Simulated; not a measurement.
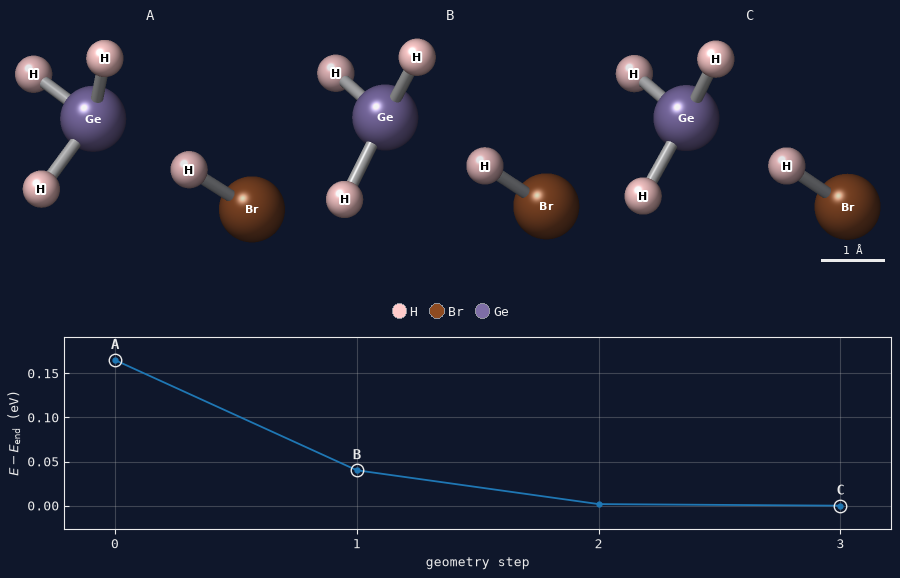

Frames of a constrained relaxation of GeH₄Br (multiplicity 2), marked on the history of the run. A ball-and-stick model, seen from a free direction.

The reaction that was planned forms H1–Ge3 and breaks H1–Br2 (atoms numbered from 1 in input order).

Method: UKS PBE0-D4/def2-SVP.

The input:
```yaml
crystal:
  periodic: [false, false, false]
  atoms:
    - {symbol: H, position_ang: [0.353000, -1.406600, 0.171800]}
    - {symbol: Br, position_ang: [0.911900, -2.797800, 0.275000]}
    - {symbol: Ge, position_ang: [-0.264700, 0.590600, -0.033800]}
    - {symbol: H, position_ang: [0.765500, 1.465800, 0.668500]}
    - {symbol: H, position_ang: [-0.158700, 0.996000, -1.498500]}
    - {symbol: H, position_ang: [-1.607100, 1.152100, 0.417000]}
basis:
  gaussian: {orbitals: def2-SVP}
magnetization: {spin_polarized: true, initial_magnetization: 1}
hamiltonian: {xc: pbe0, dispersion: d4}
relax: {f_tol: 0.04, max_steps: 150, escape_saddle: false, constraints: [{distance: [0, 2]}, {distance: [0, 1]}]}
```

Command:
```bash
dft run in.yaml --threads 4 --pin off --events-out ev --progress --plain --max-ram 9574MiB
```

**Describe the path.**

After 3 geometry steps the energy has fallen by 0.165 eV. Largest force component: 0.51 eV/Å at the start, 0.02 eV/Å at the end. The largest move after the best rigid fit is that of H6, 0.18 Å. Largest moves by element: H 0.18 Å, Ge 0.11 Å, Br 0.10 Å. Near-neighbour distances that change, for instance: Ge3–H4 1.523 → 1.537 Å. Bond angles that change, for instance: H4–Ge3–H5 104.1° → 112.5°. From step 0 to 1: H6 moves most (0.20 Å), energy −0.125 eV. From step 1 to 3: H4 moves most (0.06 Å), energy −0.040 eV.

```csv
step,"E − E(0), eV","largest force component, eV/Å"
0,0.0000,0.5092
1,-0.1250,0.6313
2,-0.1634,0.1104
3,-0.1651,0.0199
```

Timing: the PBE0-D4/def2-SVP run behind this (6 atoms in its input) took 6.5 s on 4 threads of Arm Neoverse V2. The host was shared with other jobs. The program was a development build.
